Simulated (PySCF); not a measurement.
# NMR shielding calculation of C$_{6}$H$_{12}$O$_{2}$

The run: NMR shielding calculation of C$_{6}$H$_{12}$O$_{2}$. Method and program: GIAO PBE0/pcSseg-1 NMR shielding, non-relativistic, gas phase (PySCF 2.14.0).

The geometry comes from this level: PBE0-D3(BJ)/def2-SVP. Figures and captions count atoms from 1; the log counts them from 0 in places.

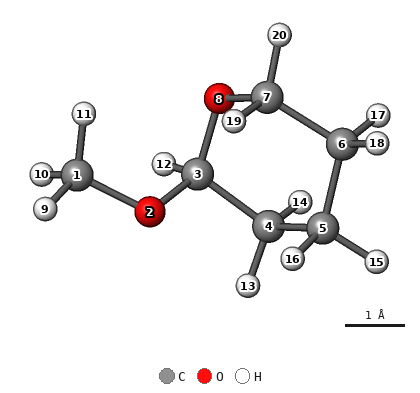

**Figure 1.** The structure (ball-and-stick view, seen at a tilt; atoms are numbered from 1 in the order of the input).

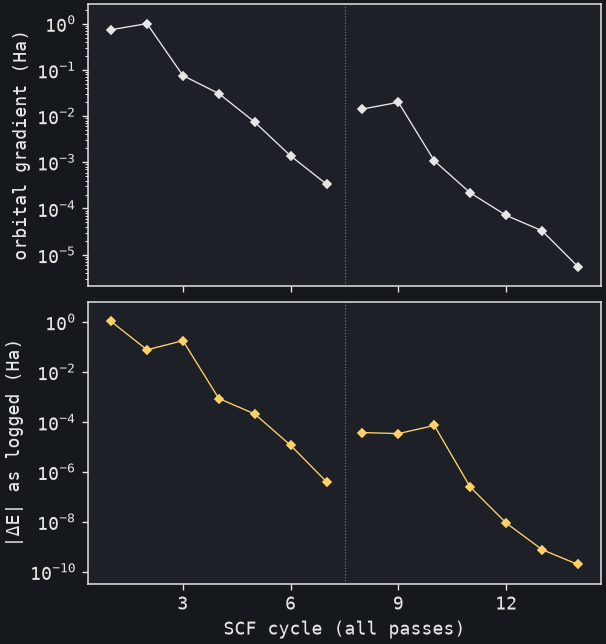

**Figure 2.** Convergence of the self-consistent field: orbital gradient and size of the energy change against the SCF cycle. The dotted line marks the change from a coarse to the final integration grid. The first 7 cycles use a coarse grid, the final grid takes over at cycle 8, and the field converges after 14 cycles in all.

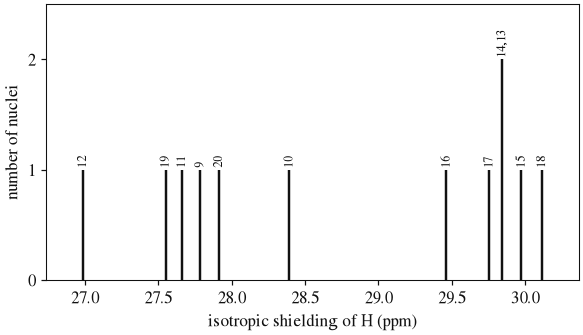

**Figure 3.** Isotropic shieldings of the hydrogen nuclei in this fixed geometry, labelled by atom number; shielding grows to the right, so chemical shift grows to the left. The least shielded is H12 (27.0 ppm), the most shielded H18 (30.1 ppm).

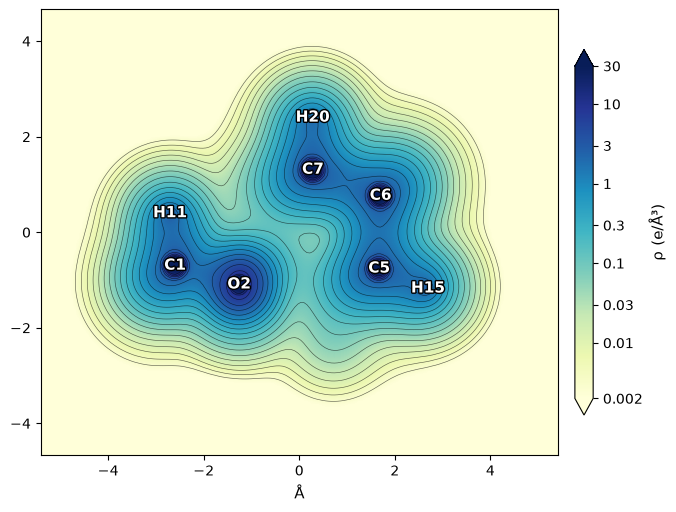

**Figure 4.** Electron density on the plane of atoms O2, C1 and H11. The section cuts through C, O and H sites. C–O (1.40 Å): ρ is about 2.1 e/Å³ halfway, with its minimum of 1.8 e/Å³ about 0.5 Å from C. C–C (1.52 Å): ρ at the midpoint is about 1.7 e/Å³. C–H (1.10 Å): ρ at the midpoint is about 2 e/Å³.

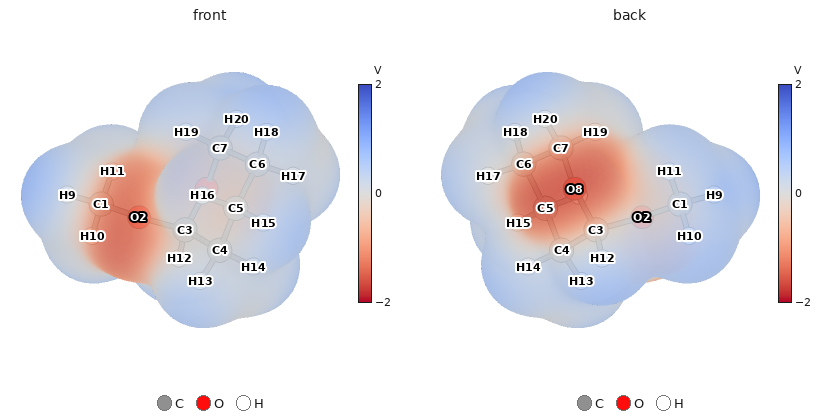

**Figure 5.** The electrostatic potential painted on the density surface at 0.002 e/bohr³, seen at a tilt and from behind; red is negative and blue positive. A positive charge is drawn to the negative regions and a negative charge to the positive ones. Its dipole moment is 0.32 D.

The input and output of the run follow.

### Input file
```
{"job": {"xc": "PBE0", "basis": "pcSseg-1", "kind": "nmr", "pop": true}, "charge": 0, "multiplicity": 1}
C      2.404835     0.852445    -0.790221
O      1.239979     0.095176    -0.961654
C      0.835147    -0.588632     0.185435
C     -0.310790    -1.509777    -0.201754
C     -1.564679    -0.709210    -0.531371
C     -1.874410     0.248546     0.613508
C     -0.651257     1.091050     0.930358
O      0.477819     0.288924     1.218297
H      2.619543     1.353544    -1.744043
H      3.267217     0.210881    -0.524829
H      2.289092     1.613055     0.000883
H      1.685141    -1.165546     0.599219
H      0.008114    -2.133946    -1.050012
H     -0.503472    -2.179039     0.652832
H     -2.414099    -1.383201    -0.725047
H     -1.391572    -0.134754    -1.456665
H     -2.156402    -0.324789     1.513676
H     -2.724269     0.905946     0.367778
H     -0.429732     1.763372     0.079886
H     -0.811354     1.716632     1.820684
```

The first line tells a small driver script what to run in PySCF; the rest is the geometry in Å.

Launched with:
```bash
OMP_NUM_THREADS=1 python <driver script> task.json out
```

### Output
```
coarse grid: 16128 points
cycle   1  E = -385.6373564648  dE =  1.061e+00  |g| = 7.406e-01  |ddm| = 3.808e+00
cycle   2  E = -385.5601891461  dE =  7.717e-02  |g| = 1.003e+00  |ddm| = 1.335e+00
cycle   3  E = -385.7405265419  dE = -1.803e-01  |g| = 7.534e-02  |ddm| = 8.299e-01
cycle   4  E = -385.7413918888  dE = -8.653e-04  |g| = 3.076e-02  |ddm| = 6.630e-02
cycle   5  E = -385.7416006314  dE = -2.087e-04  |g| = 7.404e-03  |ddm| = 2.880e-02
cycle   6  E = -385.7416121650  dE = -1.153e-05  |g| = 1.374e-03  |ddm| = 6.941e-03
cycle   7  E = -385.7416125658  dE = -4.009e-07  |g| = 3.350e-04  |ddm| = 1.273e-03
final grid: 154128 points
cycle   8  E = -385.8122202912  dE = -3.769e-05  |g| = 1.422e-02  |ddm| = 3.005e-02
cycle   9  E = -385.8121861586  dE =  3.413e-05  |g| = 1.990e-02  |ddm| = 2.148e-02
cycle  10  E = -385.8122585051  dE = -7.235e-05  |g| = 1.076e-03  |ddm| = 1.275e-02
cycle  11  E = -385.8122587516  dE = -2.465e-07  |g| = 2.180e-04  |ddm| = 1.071e-03
cycle  12  E = -385.8122587606  dE = -9.024e-09  |g| = 7.099e-05  |ddm| = 2.369e-04
cycle  13  E = -385.8122587613  dE = -7.724e-10  |g| = 3.292e-05  |ddm| = 7.787e-05
cycle  14  E = -385.8122587615  dE = -1.958e-10  |g| = 5.494e-06  |ddm| = 2.822e-05
converged SCF energy = -385.8122587615

GIAO shielding tensors (ppm)
atom      isotropic    diamagn.    paramagn.     s11        s22        s33       span
  0 C      129.896     242.787    -112.890     95.032    112.130    182.526     87.494
  1 O      279.412     399.638    -120.226    235.851    280.649    321.737     85.886
  2 C       85.963     244.519    -158.556     65.356     84.415    108.119     42.763
  3 C      152.066     247.410     -95.343    137.901    154.220    164.079     26.178
  4 C      164.284     246.322     -82.038    155.567    166.601    170.685     15.118
  5 C      156.404     248.409     -92.005    149.004    156.362    163.847     14.844
  6 C      124.400     243.992    -119.591     99.492    117.005    156.704     57.213
  7 O      269.268     398.479    -129.211    228.775    256.410    322.618     93.843
  8 H       27.786      28.023      -0.237     23.737     25.375     34.247     10.509
  9 H       28.394      27.895       0.499     24.307     25.715     35.159     10.852
 10 H       27.662      29.378      -1.716     22.809     26.413     33.763     10.954
 11 H       26.988      31.383      -4.396     24.413     25.297     31.254      6.841
 12 H       29.852      30.132      -0.280     26.077     27.823     35.656      9.579
 13 H       29.833      30.444      -0.611     26.352     27.763     35.384      9.031
 14 H       29.974      28.999       0.975     25.092     27.436     37.395     12.304
 15 H       29.463      30.554      -1.091     25.840     28.358     34.193      8.352
 16 H       29.755      29.710       0.045     26.049     27.691     35.526      9.477
 17 H       30.114      29.044       1.070     26.150     27.297     36.894     10.744
 18 H       27.551      30.871      -3.321     22.980     27.445     32.227      9.248
 19 H       27.914      29.108      -1.194     23.075     26.922     33.745     10.670
```

### Key numbers

```json
{"quantity": "outcome", "value": "converged"}
{"quantity": "total energy", "value": "−385.812259 hartree"}
{"quantity": "HOMO", "value": "−7.48 eV"}
{"quantity": "LUMO", "value": "1.50 eV"}
{"quantity": "dipole moment", "value": "0.32 D"}
{"quantity": "isotropic shielding, C", "value": "86.0 to 164.3 ppm"}
{"quantity": "isotropic shielding, O", "value": "269.3 to 279.4 ppm"}
{"quantity": "isotropic shielding, H", "value": "27.0 to 30.1 ppm"}
{"quantity": "hardware", "value": "1 CPU thread, shared host"}
{"quantity": "wall time", "value": "40 s"}
{"quantity": "peak memory", "value": "1 GiB"}
```

Hardware: one thread of Arm Neoverse V2. The machine was shared with other jobs.
